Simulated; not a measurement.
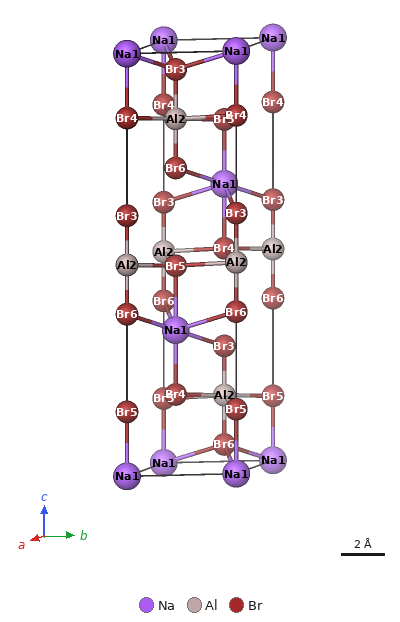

Fig. 1: The starting structure (ball-and-stick view of the cell 3 times as large as that of the calculation, set on its symmetry axes, seen slightly off an axis; atoms are numbered from 1 in the order of the input). An atom can appear more than once, as a periodic image.

# NaAlBr₄: geometry relaxation (part 1 of 2)

- system: NaAlBr₄ (R-3m, 6 atoms in the cell)
- method: DFT, r2SCAN+rVV10, plane waves, PAW, no spin polarisation

The structure was built on a prototype by a generator; it need not be a known phase. The geometry comes from this level: PBEsol. Figures and captions count atoms from 1; the log counts them from 0 in places.

Input:
```yaml
crystal:
  lattice:
    - [2.6049436316, 1.5039649056, 6.6582691042]
    - [-2.6049436316, 1.5039649056, 6.6582691042]
    - [0.0, -3.0079298152, 6.6582691033]
  atoms:
    - { symbol: Na, position: [0.0, 0.0, 0.0] }
    - { symbol: Al, position: [0.5, 0.5, 0.5] }
    - { symbol: Br, position: [0.6165426401, 0.6165426401, 0.6165426401] }
    - { symbol: Br, position: [0.8476335048, 0.8476335048, 0.8476335048] }
    - { symbol: Br, position: [0.1523664952, 0.1523664952, 0.1523664952] }
    - { symbol: Br, position: [0.3834573599, 0.3834573599, 0.3834573599] }
kpoints:
  mp_grid: { grid: [6, 6, 6] }
hamiltonian:
  xc: r2scan
  dispersion: rvv10
scf:
  occupations: { method: fermi_dirac, width: 0.03 }
relax:
  f_tol: 0.01
  cell: {}
  max_steps: 120
```

Command:
```bash
dft run input.yaml --threads 2 --pin off --max-ram 2211MiB --backend cpu --events-out ev --progress --plain --runs-dir out
```

Output:
```
Engine: dft, aarch64-unknown-linux-gnu
Pseudopotentials: kind: paw
Pseudopotential: Na, paw, valence charge 9, recommended cutoff 500 eV (meta_gga), Na.paw
Pseudopotential: Al, paw, valence charge 3, recommended cutoff 500 eV (meta_gga), Al.paw
Pseudopotential: Br, paw, valence charge 7, recommended cutoff 500 eV (meta_gga), Br.paw
Functional definition: r2SCAN+rVV10
  parameter k0 = 0.174
  parameter k1 = 0.065
  parameter a1 = 4.9479
  exchange = r2scan_x(k0 = k0, k1 = k1, a1 = a1)
  correlation = r2scan_c + rvv10(11.95, 0.0093)
Crystal: 6 atoms, lattice volume = 156.512 Å³
Basis set: ecut = 500 eV, 3991 PW (Γ), exchange–correlation on 240×240×240 points (64 copies of the dense FFT grid, shifted against one another)
Bands: 26, of which v1, the nominal top of the filled ones, is band 20 counted from 1 (19 counted from 0)
Symmetry: 12 space group operations
Space group: R-3m (ITA 166), of the structure as read, at distance tolerance 5.4e-5 Å
k-points: 32 of 216
Non-local potential: Na, projectors of the file, l = 0: 3, l = 1: 2, l = 2: 1
Non-local potential: Al, projectors of the file, l = 0: 2, l = 1: 2, l = 2: 1
Non-local potential: Br, projectors of the file, l = 0: 2, l = 1: 2, l = 2: 2
PAW form: soft (Blöchl's): semilocal exchange-correlation on the pseudo side does not see the compensation charge
rVV10 density: all electrons in the spheres
PAW frozen core: Na, regenerated for the run's functional (the file was generated under x = pbe(κ = 0.804, μ = 0.2195149727645171), c = pbe(β = 0.06672455060314922))
PAW frozen core: Al, regenerated for the run's functional (the file was generated under x = pbe(κ = 0.804, μ = 0.2195149727645171), c = pbe(β = 0.06672455060314922))
PAW frozen core: Br, regenerated for the run's functional (the file was generated under x = pbe(κ = 0.804, μ = 0.2195149727645171), c = pbe(β = 0.06672455060314922))
PAW one-centre angular grid: Na, 302 points (default); XC on 339 of its mesh's 2595 points in the sphere
PAW one-centre angular grid: Al, 302 points (default); XC on 160 Gauss nodes
PAW one-centre angular grid: Br, 302 points (default); XC on 160 Gauss nodes
Initial density: superposition of atomic densities (neutral atoms: chi_scale 0, normalization atom), corrected by the library's trained network
Initial wavefunctions: pseudopotential atomic-orbital guess
Functional: x = r2scan, c = r2scan + rvv10(b = 11.95, C = 0.0093); τ floored in thin density (d = 2e-4 eV/Å³)
SCF iter   1: F=—  HF=-13200.437666 eV  |F-HF|=—  |Δ(HF+E_count)|=         —  Δρ=5.34e-3  dr2=1.03e-1  dr2_τ=1.68e-2  ethr=1.77e-3  ⟨swp⟩=8.2  Hψ=4695  notcnv=0  defer=7
preconditioner: auto → Resta (q_TF=auto, 2.173 Å⁻¹)  ε∞=3.2  [insulator: Δε(μ)=1.424 eV  Ē_g=11.330 eV  σ=0.030 eV  W_gap=1.00  n_scr=28 (ndim 8)  ℏωp=16.8 eV  f_vac=0.023  D(μ)=0.00/eV (n_scr^D=0)  ε∞_Penn≈3.2]
SCF iter   2: F=—  HF=-13200.467825 eV  |F-HF|=—  |Δ(HF+E_count)|=   3.02e-2  Δρ=2.33e-3  dr2=2.00e-2  dr2_τ=4.47e-4  ethr=2.57e-4  ⟨swp⟩=3.8  Hψ=1894  notcnv=0  defer=56
SCF iter   3: F=—  HF=-13200.464694 eV  |F-HF|=—  |Δ(HF+E_count)|=   3.13e-3  Δρ=5.93e-4  dr2=7.43e-4  dr2_τ=1.62e-5  ethr=5.01e-5  ⟨swp⟩=3.0  Hψ=1404  notcnv=0  defer=24
automatic band count: iteration 3 solves 25 bands in place of 26: the levels show a gap, and the empty bands left out lie too high to hold charge; the band table lists the bands solved (type scf.n_extra_bands for more)
SCF iter   4: F=—  HF=-13200.464691 eV  |F-HF|=—  |Δ(HF+E_count)|=   2.86e-6  Δρ=1.23e-4  dr2=2.42e-5  dr2_τ=2.35e-6  ethr=1.86e-6  ⟨swp⟩=2.0  Hψ=1202  notcnv=0  defer=24
SCF iter   5: F=—  HF=-13200.464689 eV  |F-HF|=—  |Δ(HF+E_count)|=   2.25e-6  Δρ=2.70e-5  dr2=1.84e-6  dr2_τ=9.16e-8  ethr=6.04e-8  ⟨swp⟩=2.1  Hψ=1273  notcnv=0  defer=24
SCF iter   6: F=—  HF=-13200.464689 eV  |F-HF|=—  |Δ(HF+E_count)|=   5.16e-7  Δρ=6.98e-6  dr2=1.07e-7  dr2_τ=4.98e-9  ethr=4.59e-9  ⟨swp⟩=2.0  Hψ=1145  notcnv=0  defer=24
SCF iter   7: F=-13200.464689 eV  HF=-13200.464689 eV  |F-HF|=7.82e-11  |Δ(HF+E_count)|=   5.49e-8  Δρ=1.33e-6  dr2=4.31e-9  dr2_τ=2.42e-10  ethr=2.50e-10  ⟨swp⟩=4.7  Hψ=2753  notcnv=0
SCF 1 converged in 7 iterations: F = -13200.464689 eV  dr2 = 4.31e-9
  greatest PAW one-centre occupation: 1.000 electrons in one spin orbital (limit 2), on the Na atom at site 0 (counted from 0), in its partial waves of l = 0
relax step   1: F+E_penalty+E_count = -13200.46468948 eV  Δ(F+E_penalty+E_count) = +0.000e0 eV  max|allowed force component| = 8.760e-2 eV/Å  Δτ_max = 0.0000 Å  P = +0.239 GPa  Ω = 156.512 Å³  (7 SCF iters, dr2 threshold 1.00e-7 eV, accepted)
Crystal: 6 atoms, lattice volume = 157.966 Å³
Basis set: ecut = 500 eV, 4015 PW (Γ), exchange–correlation on 240×240×240 points (64 copies of the dense FFT grid, shifted against one another)
rVV10 density: all electrons in the spheres
Initial density: handed on by an earlier stage of this run
Initial wavefunctions: those handed on with the density
iter 1 solved again at ethr=4.61e-6 eV; its pass at ethr=3.10e-3 eV (dr2=1.84e-3 eV) is discarded
SCF iter   1: F=—  HF=-13200.470057 eV  |F-HF|=—  |Δ(HF+E_count)|=         —  Δρ=7.12e-4  dr2=1.87e-3  dr2_τ=2.08e-3  ethr=4.61e-6  ⟨swp⟩=2.0  Hψ=5227  notcnv=0
automatic band count: iteration 1 solves 24 bands in place of 26: the levels show a gap, and the empty bands left out lie too high to hold charge; the band table lists the bands solved (type scf.n_extra_bands for more)
preconditioner: auto → Resta (q_TF=auto, 2.170 Å⁻¹)  ε∞=3.6  [insulator: Δε(μ)=1.367 eV  Ē_g=10.428 eV  σ=0.030 eV  W_gap=1.00  n_scr=28 (ndim 8)  ℏωp=16.7 eV  f_vac=0.024  D(μ)=0.00/eV (n_scr^D=0)  ε∞_Penn≈3.6]
SCF iter   2: F=—  HF=-13200.474997 eV  |F-HF|=—  |Δ(HF+E_count)|=   4.94e-3  Δρ=3.89e-4  dr2=4.74e-4  dr2_τ=1.23e-5  ethr=4.61e-6  ⟨swp⟩=2.0  Hψ=1536  notcnv=0
SCF iter   3: F=—  HF=-13200.474889 eV  |F-HF|=—  |Δ(HF+E_count)|=   1.08e-4  Δρ=1.21e-4  dr2=4.00e-5  dr2_τ=1.22e-6  ethr=1.19e-6  ⟨swp⟩=2.3  Hψ=1208  notcnv=0
SCF iter   4: F=—  HF=-13200.474895 eV  |F-HF|=—  |Δ(HF+E_count)|=   6.01e-6  Δρ=3.32e-5  dr2=2.11e-6  dr2_τ=1.83e-7  ethr=1.00e-7  ⟨swp⟩=2.2  Hψ=1204  notcnv=0
SCF iter   5: F=-13200.474896 eV  HF=-13200.474896 eV  |F-HF|=1.17e-7  |Δ(HF+E_count)|=   1.37e-6  Δρ=9.92e-6  dr2=1.37e-7  dr2_τ=6.90e-9  ethr=1.50e-9  ⟨swp⟩=5.0  Hψ=3250  notcnv=0
SCF 2 converged in 5 iterations: F = -13200.474896 eV  dr2 = 1.37e-7
relax step   2: F+E_penalty+E_count = -13200.47489619 eV  Δ(F+E_penalty+E_count) = -1.021e-2 eV  max|allowed force component| = 6.916e-2 eV/Å  Δτ_max = 0.0065 Å  P = -0.050 GPa  Ω = 157.966 Å³  energy of the carried Pulay correction = -1.918e-4 eV  (5 SCF iters, dr2 threshold 6.00e-7 eV, accepted)
Crystal: 6 atoms, lattice volume = 157.747 Å³
Basis set: ecut = 500 eV, 3977 PW (Γ), exchange–correlation on 240×240×240 points (64 copies of the dense FFT grid, shifted against one another)
rVV10 density: all electrons in the spheres
iter 1 solved again at ethr=2.30e-5 eV; its pass at ethr=3.10e-3 eV (dr2=9.20e-3 eV) is discarded
SCF iter   1: F=—  HF=-13200.478232 eV  |F-HF|=—  |Δ(HF+E_count)|=         —  Δρ=1.97e-3  dr2=9.86e-3  dr2_τ=1.71e-2  ethr=2.30e-5  ⟨swp⟩=3.7  Hψ=5822  notcnv=0
automatic band count: iteration 1 solves 24 bands in place of 26: the levels show a gap, and the empty bands left out lie too high to hold charge; the band table lists the bands solved (type scf.n_extra_bands for more)
preconditioner: auto → Resta (q_TF=auto, 2.171 Å⁻¹)  ε∞=3.6  [insulator: Δε(μ)=1.541 eV  Ē_g=10.419 eV  σ=0.030 eV  W_gap=1.00  n_scr=28 (ndim 8)  ℏωp=16.7 eV  f_vac=0.011  D(μ)=0.00/eV (n_scr^D=0)  ε∞_Penn≈3.6]
SCF iter   2: F=—  HF=-13200.485749 eV  |F-HF|=—  |Δ(HF+E_count)|=   7.52e-3  Δρ=1.06e-3  dr2=2.38e-3  dr2_τ=6.07e-5  ethr=2.30e-5  ⟨swp⟩=2.0  Hψ=1537  notcnv=0
SCF iter   3: F=—  HF=-13200.485483 eV  |F-HF|=—  |Δ(HF+E_count)|=   2.66e-4  Δρ=2.40e-4  dr2=1.60e-4  dr2_τ=6.63e-6  ethr=5.94e-6  ⟨swp⟩=2.2  Hψ=1236  notcnv=0
SCF iter   4: F=—  HF=-13200.485536 eV  |F-HF|=—  |Δ(HF+E_count)|=   5.31e-5  Δρ=7.04e-5  dr2=7.84e-6  dr2_τ=4.44e-7  ethr=4.01e-7  ⟨swp⟩=2.0  Hψ=1150  notcnv=0
SCF iter   5: F=-13200.485542 eV  HF=-13200.485542 eV  |F-HF|=2.01e-7  |Δ(HF+E_count)|=   6.02e-6  Δρ=1.32e-5  dr2=3.33e-7  dr2_τ=3.67e-8  ethr=1.50e-9  ⟨swp⟩=3.9  Hψ=3535  notcnv=0
SCF 3 converged in 5 iterations: F = -13200.485542 eV  dr2 = 3.33e-7
relax step   3: F+E_penalty+E_count = -13200.48554210 eV  Δ(F+E_penalty+E_count) = -1.065e-2 eV  max|allowed force component| = 1.229e-1 eV/Å  Δτ_max = 0.0302 Å  P = +0.181 GPa  Ω = 157.747 Å³  energy of the carried Pulay correction = -1.631e-4 eV  (5 SCF iters, dr2 threshold 6.00e-7 eV, accepted)
Crystal: 6 atoms, lattice volume = 157.701 Å³
Basis set: ecut = 500 eV, 3989 PW (Γ), exchange–correlation on 240×240×240 points (64 copies of the dense FFT grid, shifted against one another)
rVV10 density: all electrons in the spheres
iter 1 solved again at ethr=5.62e-6 eV; its pass at ethr=3.10e-3 eV (dr2=2.25e-3 eV) is discarded
SCF iter   1: F=—  HF=-13200.484277 eV  |F-HF|=—  |Δ(HF+E_count)|=         —  Δρ=1.55e-3  dr2=2.23e-3  dr2_τ=3.18e-2  ethr=5.62e-6  ⟨swp⟩=2.0  Hψ=5243  notcnv=0
automatic band count: iteration 1 solves 24 bands in place of 26: the levels show a gap, and the empty bands left out lie too high to hold charge; the band table lists the bands solved (type scf.n_extra_bands for more)
preconditioner: auto → Resta (q_TF=auto, 2.171 Å⁻¹)  ε∞=3.6  [insulator: Δε(μ)=1.448 eV  Ē_g=10.372 eV  σ=0.030 eV  W_gap=1.00  n_scr=28 (ndim 8)  ℏωp=16.7 eV  f_vac=0.006  D(μ)=0.00/eV (n_scr^D=0)  ε∞_Penn≈3.6]
SCF iter   2: F=—  HF=-13200.486304 eV  |F-HF|=—  |Δ(HF+E_count)|=   2.03e-3  Δρ=8.26e-4  dr2=5.43e-4  dr2_τ=3.31e-5  ethr=5.58e-6  ⟨swp⟩=2.0  Hψ=1536  notcnv=0
SCF iter   3: F=—  HF=-13200.486450 eV  |F-HF|=—  |Δ(HF+E_count)|=   1.46e-4  Δρ=1.55e-4  dr2=3.62e-5  dr2_τ=3.09e-6  ethr=1.36e-6  ⟨swp⟩=2.4  Hψ=1278  notcnv=0
SCF iter   4: F=—  HF=-13200.486478 eV  |F-HF|=—  |Δ(HF+E_count)|=   2.73e-5  Δρ=4.29e-5  dr2=3.38e-6  dr2_τ=1.97e-7  ethr=9.05e-8  ⟨swp⟩=2.0  Hψ=1117  notcnv=0
SCF iter   5: F=-13200.486480 eV  HF=-13200.486480 eV  |F-HF|=7.62e-8  |Δ(HF+E_count)|=   2.83e-6  Δρ=1.02e-5  dr2=1.98e-7  dr2_τ=2.11e-8  ethr=1.50e-9  ⟨swp⟩=5.0  Hψ=3189  notcnv=0
SCF 4 converged in 5 iterations: F = -13200.486480 eV  dr2 = 1.98e-7
relax step   4: F+E_penalty+E_count = -13200.48648046 eV  Δ(F+E_penalty+E_count) = -9.384e-4 eV  max|allowed force component| = 1.232e-1 eV/Å  Δτ_max = 0.0445 Å  P = -0.218 GPa  Ω = 157.701 Å³  energy of the carried Pulay correction = -1.570e-4 eV  (5 SCF iters, dr2 threshold 6.00e-7 eV, accepted)
Crystal: 6 atoms, lattice volume = 157.965 Å³
rVV10 density: all electrons in the spheres
iter 1 solved again at ethr=3.20e-6 eV; its pass at ethr=3.10e-3 eV (dr2=1.28e-3 eV) is discarded
SCF iter   1: F=—  HF=-13200.485192 eV  |F-HF|=—  |Δ(HF+E_count)|=         —  Δρ=7.15e-4  dr2=1.37e-3  dr2_τ=1.85e-2  ethr=3.20e-6  ⟨swp⟩=2.1  Hψ=4497  notcnv=0
automatic band count: iteration 1 solves 24 bands in place of 26: the levels show a gap, and the empty bands left out lie too high to hold charge; the band table lists the bands solved (type scf.n_extra_bands for more)
preconditioner: auto → Resta (q_TF=auto, 2.170 Å⁻¹)  ε∞=3.6  [insulator: Δε(μ)=1.394 eV  Ē_g=10.369 eV  σ=0.030 eV  W_gap=1.00  n_scr=28 (ndim 8)  ℏωp=16.7 eV  f_vac=0.007  D(μ)=0.00/eV (n_scr^D=0)  ε∞_Penn≈3.6]
SCF iter   2: F=—  HF=-13200.488575 eV  |F-HF|=—  |Δ(HF+E_count)|=   3.38e-3  Δρ=4.06e-4  dr2=3.93e-4  dr2_τ=6.36e-6  ethr=3.20e-6  ⟨swp⟩=2.0  Hψ=1440  notcnv=0
SCF iter   3: F=—  HF=-13200.488484 eV  |F-HF|=—  |Δ(HF+E_count)|=   9.04e-5  Δρ=8.71e-5  dr2=1.98e-5  dr2_τ=1.19e-6  ethr=9.83e-7  ⟨swp⟩=2.0  Hψ=1119  notcnv=0
SCF iter   4: F=—  HF=-13200.488507 eV  |F-HF|=—  |Δ(HF+E_count)|=   2.30e-5  Δρ=3.31e-5  dr2=2.57e-6  dr2_τ=7.76e-8  ethr=4.94e-8  ⟨swp⟩=2.0  Hψ=1216  notcnv=0
SCF iter   5: F=-13200.488509 eV  HF=-13200.488509 eV  |F-HF|=2.36e-8  |Δ(HF+E_count)|=   1.49e-6  Δρ=6.43e-6  dr2=7.13e-8  dr2_τ=4.52e-9  ethr=1.50e-9  ⟨swp⟩=5.0  Hψ=3297  notcnv=0
SCF 5 converged in 5 iterations: F = -13200.488509 eV  dr2 = 7.13e-8
relax step   5: F+E_penalty+E_count = -13200.48850884 eV  Δ(F+E_penalty+E_count) = -2.028e-3 eV  max|allowed force component| = 8.427e-3 eV/Å  Δτ_max = 0.0352 Å  P = -0.157 GPa  Ω = 157.965 Å³  energy of the carried Pulay correction = -1.917e-4 eV  (5 SCF iters, dr2 threshold 6.00e-7 eV, accepted)
Crystal: 6 atoms, lattice volume = 157.256 Å³
rVV10 density: all electrons in the spheres
iter 1 solved again at ethr=3.29e-7 eV; its pass at ethr=3.10e-3 eV (dr2=1.32e-4 eV) is discarded
```

The r2SCAN+rVV10 relaxation behind this (6 atoms in its input) took 90 s of wall time on 2 threads of Arm Neoverse V2, with a peak memory of 1.5 GiB. The host was shared with other jobs. The program was a development build.
